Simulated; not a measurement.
## Phonon calculation, with input and output: GaSbAs₂

The run: phonon calculation of GaSbAs₂ (P-4m2, 4 atoms in the cell). Method and program: DFT PBE, scalar-relativistic, plane waves, PAW.

The run did not end well. It belongs to a series of runs on one base structure; here: phonon dispersion, density of states and thermodynamics. Figures and captions count atoms from 1; the log counts them from 0 in places.

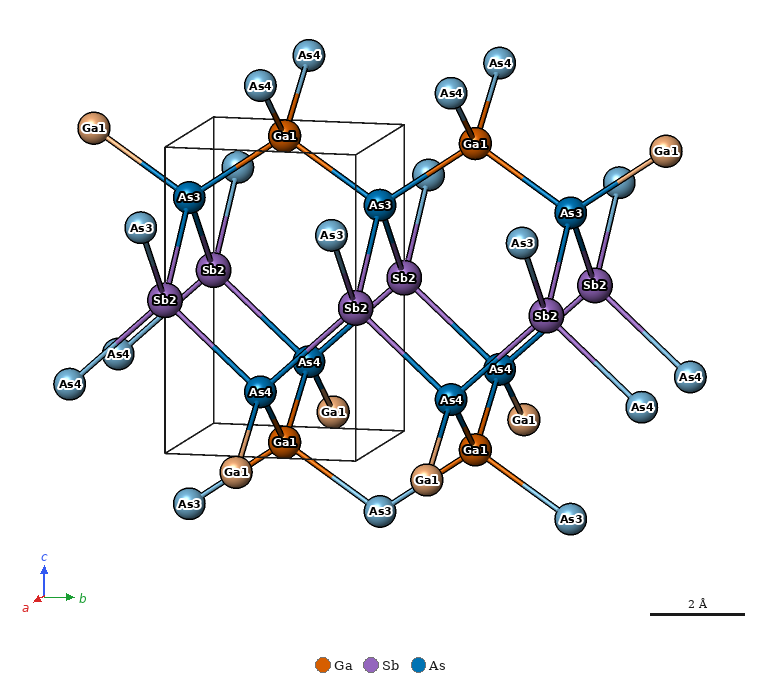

**Figure 1.** The structure as given in the input (ball-and-stick view of the cell of the calculation, repeated 1 × 2 × 1, seen slightly off an axis; neighbours outside the cell are drawn fainter; atoms are numbered from 1 in the order of the input). An atom can appear more than once, as a periodic image. Near neighbours in the periodic cell (some may lie outside the picture): Ga has 4 As at 2.52 Å; Sb has 4 As at 2.82 Å; As has 2 Ga at 2.52 Å and 2 Sb at 2.82 Å.

Outcome:

| quantity | value |
| --- | --- |
| outcome | stopped at the time limit |
| space group (tolerance 0.01 Å) | P-4m2 (115) |
| hardware | 4 threads of Intel Xeon @ 2.50GHz (Skylake/Cascade Lake), 189 GiB of memory available, shared host |
| wall time | 83 min (CPU time 5.1 h) |
| peak memory | 5.4 GiB |

The run was cut off by its time limit, so the output is incomplete. Results for this metal are sensitive to the k-point mesh. Notes on the run: the eigensolver left some states unconverged.

Input:
```yaml
crystal:
  lattice:
    - [4.1880543804, 0.0, 0.0]
    - [0.0, 4.1880543804, 0.0]
    - [0.0, 0.0, 6.6016292444]
  atoms:
    - { symbol: Ga, position: [0.5, 0.5, 0.0] }
    - { symbol: Sb, position: [0.0, 0.0, 0.5] }
    - { symbol: As, position: [0.5, 0.0, 0.7863710787] }
    - { symbol: As, position: [0.0, 0.5, 0.2136289213] }
basis:
  ecutwfc: 420
kpoints:
  mp_grid: { grid: [12, 12, 6] }
hamiltonian:
  xc: pbe
scf:
  occupations: { method: fermi_dirac, width: 0.15 }
output:
  eigenvalues: true
phonons:
  method: dfpt
  eigenvectors: true
  qmesh: [4, 4, 2]
  temperatures: { t_max: 1000, t_step: 100 }
  qpath:
    path:
      - [[0.0, 0.0, 0.0], [0.0, 0.5, 0.0], [0.5, 0.5, 0.0], [0.0, 0.0, 0.0], [0.0, 0.0, 0.5], [0.0, 0.5, 0.5], [0.5, 0.5, 0.5], [0.0, 0.0, 0.5]]
      - [[0.0, 0.5, 0.0], [0.0, 0.5, 0.5]]
      - [[0.5, 0.5, 0.0], [0.5, 0.5, 0.5]]
    npoints: 8
```

Launch command:
```bash
dft run input.yaml --threads 4 --pin off --max-ram 12288MiB --backend cpu --events-out ev --progress --plain --runs-dir out
```

The program's output:
```
Warning: phonons: the dynamical matrix that this run interpolates holds no multipole term above the dipole-dipole one, and a site of this crystal is no centre of inversion, so its interpolated transverse optical and acoustic branches and sound speeds can stay off near Gamma, and the density of states and the thermodynamics with them. What a run solves at a wave vector of phonons.qpoints, Gamma apart, where the deck admits one, is free of this, and under fd what a larger phonons.supercell samples
band count auto-derived: 36 (N_el = 58.0; filled up to band 29; 35 by the electrons, moments and atoms)
Engine: dft, x86_64-unknown-linux-gnu
Pseudopotentials: kind: paw
Pseudopotential: Ga, paw, valence charge 13, recommended cutoff 420 eV (normal), Ga.paw
Pseudopotential: Sb, paw, valence charge 15, recommended cutoff 420 eV (normal), Sb.paw
Pseudopotential: As, paw, valence charge 15, recommended cutoff 420 eV (normal), As.paw
Functional definition: PBE
  parameter kappa = 0.804
  parameter beta = 0.06672455060314922
  exchange = pbe_x(kappa = kappa, mu = beta*pi^2/3)
  correlation = pbe_c(beta = beta)
Crystal: 4 atoms, lattice volume = 115.791 Å³
Basis set: ecut = 420 eV, 2231 PW (Γ), exchange–correlation on 60×60×90 points (8 copies of the dense FFT grid, shifted against one another)
Bands: 36, of which v1, the nominal top of the filled ones, is band 29 counted from 1 (28 counted from 0)
Symmetry: 8 space group operations
k-points: 112 of 864 (time reversal used)
Non-local potential: Ga, projectors of the file, l = 0: 2, l = 1: 2, l = 2: 3, l = 3: 1
Non-local potential: Sb, projectors of the file, l = 0: 2, l = 1: 2, l = 2: 2, l = 3: 2
Non-local potential: As, projectors of the file, l = 0: 2, l = 1: 2, l = 2: 3, l = 3: 1
PAW form: soft (Blöchl's): semilocal exchange-correlation on the pseudo side does not see the compensation charge
PAW one-centre angular grid: Ga, 590 points (default); XC on 64 Gauss nodes
PAW one-centre angular grid: Sb, 590 points (default); XC on 64 Gauss nodes
PAW one-centre angular grid: As, 590 points (default); XC on 64 Gauss nodes
Initial density: superposition of atomic densities (neutral atoms: chi_scale 0, normalization atom), corrected by the library's trained network
Initial wavefunctions: pseudopotential atomic-orbital guess
Functional: x = pbe(κ = 0.804, μ = 0.2195149727645171), c = pbe(β = 0.06672455060314922)
SCF iter   1: F=—  HF=-19979.518266 eV  |F-HF|=—  |Δ(HF+E_count)|=         —  Δρ=2.46e-3  dr2=1.16e-2  ethr=1.77e-3  ⟨swp⟩=6.1  Hψ=16057  notcnv=0
preconditioner: auto → LDOS  [metal: Δε(μ)=0.010 eV  Ē_g=12.080 eV  σ=0.150 eV  W_gap=0.02  n_scr=36 (ndim 8)  ℏωp=18.3 eV  f_vac=0.091  D(μ)=1.89/eV (n_scr^D=6)  β→1.0]
SCF iter   2: F=—  HF=-19979.515741 eV  |F-HF|=—  |Δ(HF+E_count)|=   2.53e-3  Δρ=1.61e-3  dr2=5.13e-3  ethr=1.99e-5  ⟨swp⟩=2.0  Hψ=8243  notcnv=0
SCF iter   3: F=—  HF=-19979.514380 eV  |F-HF|=—  |Δ(HF+E_count)|=   1.36e-3  Δρ=2.55e-4  dr2=1.14e-4  ethr=8.85e-6  ⟨swp⟩=2.1  Hψ=6033  notcnv=0
SCF iter   4: F=—  HF=-19979.514428 eV  |F-HF|=—  |Δ(HF+E_count)|=   4.78e-5  Δρ=1.20e-4  dr2=1.95e-5  ethr=1.96e-7  ⟨swp⟩=2.0  Hψ=5689  notcnv=0
SCF iter   5: F=—  HF=-19979.514425 eV  |F-HF|=—  |Δ(HF+E_count)|=   2.72e-6  Δρ=6.70e-5  dr2=3.98e-6  ethr=3.37e-8  ⟨swp⟩=2.0  Hψ=5639  notcnv=0
SCF iter   6: F=—  HF=-19979.514422 eV  |F-HF|=—  |Δ(HF+E_count)|=   3.16e-6  Δρ=1.54e-5  dr2=3.60e-7  ethr=6.86e-9  ⟨swp⟩=2.0  Hψ=5617  notcnv=0
SCF iter   7: F=—  HF=-19979.514422 eV  |F-HF|=—  |Δ(HF+E_count)|=   4.82e-8  Δρ=3.40e-6  dr2=1.83e-8  ethr=6.20e-10  ⟨swp⟩=2.0  Hψ=5632  notcnv=0
SCF iter   8: F=—  HF=-19979.514422 eV  |F-HF|=—  |Δ(HF+E_count)|=   9.22e-9  Δρ=7.24e-7  dr2=7.97e-10  ethr=3.16e-11  ⟨swp⟩=2.0  Hψ=5663  notcnv=0
SCF iter   9: F=—  HF=-19979.514422 eV  |F-HF|=—  |Δ(HF+E_count)|=  8.00e-10  Δρ=2.22e-7  dr2=9.82e-11  ethr=1.37e-12  ⟨swp⟩=2.0  Hψ=7444  notcnv=0
SCF iter  10: F=-19979.514422 eV  HF=-19979.514422 eV  |F-HF|=1.09e-11  |Δ(HF+E_count)|=  1.27e-10  Δρ=8.37e-8  dr2=7.83e-12  ethr=1.00e-12  ⟨swp⟩=5.0  Hψ=19109  notcnv=0
SCF 1 converged in 10 iterations: F = -19979.514422 eV  dr2 = 7.83e-12
  greatest PAW one-centre occupation: 0.999 electrons in one spin orbital (limit 2), on the As atom at site 3 (counted from 0), in its partial waves of l = 2
Initial density: read from a saved state, or passed on in memory by an earlier SCF of this step, an earlier step, the calling program or the single point that the run made first
iter 1 solved again at ethr=2.23e-7 eV; its pass at ethr=3.10e-3 eV (dr2=1.29e-4 eV) is discarded
SCF iter   1: F=—  HF=-19979.514424 eV  |F-HF|=—  |Δ(HF+E_count)|=         —  Δρ=1.31e-6  dr2=1.37e-9  ethr=2.23e-7  ⟨swp⟩=3.0  Hψ=25609  notcnv=0
eigensolver tolerance schedule: the retry pair's looser diagonalisation over-reported the residual by 94324.67 of it (diagonalisation noise at an unbounded share of the residual, at the tolerance the schedule requests for it); recorded, not acted on — ethr = c·dr2/N_el stays at c = 1.0e-1
preconditioner: auto → LDOS  [metal: Δε(μ)=0.014 eV  Ē_g=12.098 eV  σ=0.150 eV  W_gap=0.02  n_scr=36 (ndim 8)  ℏωp=18.3 eV  f_vac=0.094  D(μ)=1.91/eV (n_scr^D=6)  β→1.0]
SCF iter   2: F=—  HF=-19979.514422 eV  |F-HF|=—  |Δ(HF+E_count)|=   1.52e-6  Δρ=1.71e-6  dr2=2.24e-9  ethr=2.36e-12  ⟨swp⟩=3.5  Hψ=11291  notcnv=0
SCF iter   3: F=—  HF=-19979.514422 eV  |F-HF|=—  |Δ(HF+E_count)|=   1.32e-9  Δρ=6.90e-7  dr2=4.16e-10  ethr=2.36e-12  ⟨swp⟩=2.0  Hψ=5611  notcnv=0
SCF iter   4: F=—  HF=-19979.514422 eV  |F-HF|=—  |Δ(HF+E_count)|=  3.64e-11  Δρ=5.26e-7  dr2=2.29e-10  ethr=1.00e-12  ⟨swp⟩=2.0  Hψ=4592  notcnv=0
SCF iter   5: F=—  HF=-19979.514422 eV  |F-HF|=—  |Δ(HF+E_count)|=  5.09e-11  Δρ=3.26e-7  dr2=8.96e-11  ethr=1.00e-12  ⟨swp⟩=1.0  Hψ=4032  notcnv=0
SCF iter   6: F=—  HF=-19979.514422 eV  |F-HF|=—  |Δ(HF+E_count)|=  2.91e-11  Δρ=1.41e-7  dr2=1.65e-11  ethr=1.00e-12  ⟨swp⟩=1.0  Hψ=4032  notcnv=0
SCF iter   7: F=-19979.514422 eV  HF=-19979.514422 eV  |F-HF|=3.64e-12  |Δ(HF+E_count)|=    0.00e0  Δρ=3.25e-8  dr2=8.50e-13  ethr=1.00e-12  ⟨swp⟩=2.9  Hψ=8229  notcnv=0
SCF 2 converged in 7 iterations: F = -19979.514422 eV  dr2 = 8.50e-13
  greatest PAW one-centre occupation: 0.999 electrons in one spin orbital (limit 2), on the As atom at site 2 (counted from 0), in its partial waves of l = 2
phonons: the bands overlap, so this run is a metal and interpolates without the dipole-dipole term. If the crystal is really an insulator or semiconductor, its LO-TO splitting is missing
NSCF: frozen V_eff on 112 k-points
WARN: eigensolver did not converge in 2 slots of this pass, the one above among them; of largest residual over every band (k=8): 1 band(s) unlocked (lowest unlocked band 35, counted from 0; max residual 1.09e-5 eV among the unlocked bands, 1.09e-5 eV over every band); of lowest unlocked band (k=8): band 35
NSCF: frozen V_eff on 196 k-points
DFPT response loops at q = (0, 0, 0) (fractional): preconditioner auto → Kerker (q_TF=auto, 2.431 Å⁻¹) (partly filled bands, converged f_vac=0.094); β = 1.00, the filter's whole step (`scf.mixing.beta` (0.50) is not read by the response loops under this deck's `scf.mixing.preconditioner`; to damp them name `kerker` or `kerker_dos`, under which they read `scf.mixing.beta`, and type it under 1.00, their step now; both keys bind the ground state too); Broyden in place of MSR1
NSCF: frozen V_eff on 392 k-points
DFPT response loops at q = (0, 0, -0.5) (fractional): mixed as the last ones told, above
NSCF: frozen V_eff on 672 k-points
DFPT response loops at q = (0, 0.25, 0) (fractional): mixed as the last ones told, above
NSCF: frozen V_eff on 672 k-points
DFPT response loops at q = (0, 0.25, -0.5) (fractional): mixed as the last ones told, above
NSCF: frozen V_eff on 392 k-points
DFPT response loops at q = (0, -0.5, 0) (fractional): mixed as the last ones told, above
NSCF: frozen V_eff on 392 k-points
DFPT response loops at q = (0, -0.5, -0.5) (fractional): mixed as the last ones told, above
NSCF: frozen V_eff on 1152 k-points
DFPT response loops at q = (0.25, 0.25, 0) (fractional): mixed as the last ones told, above
NSCF: frozen V_eff on 1152 k-points
DFPT response loops at q = (0.25, 0.25, -0.5) (fractional): mixed as the last ones told, above
NSCF: frozen V_eff on 672 k-points
DFPT response loops at q = (0.25, -0.5, 0) (fractional): mixed as the last ones told, above
```
